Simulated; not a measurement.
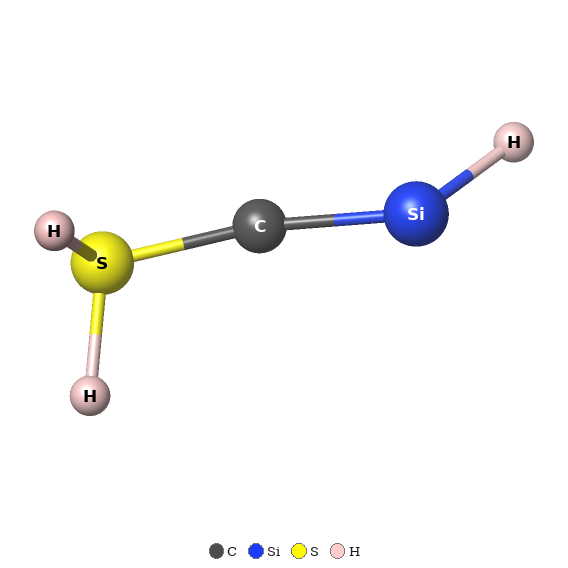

(Drawn from a calculation with the program.)

Ball-and-stick drawing of a structure.

The species has charge +1 and is a spin singlet.

Describe the molecule.

Formula CH₃SSi⁺. Coordination, clear cases only: 1 Si bent; 1 S trigonal pyramidal.

Timing: the run behind this (6 atoms in its input) took 7.5 s of wall time on 2 threads of Arm Neoverse V2. The host was shared, and the program was a development build.
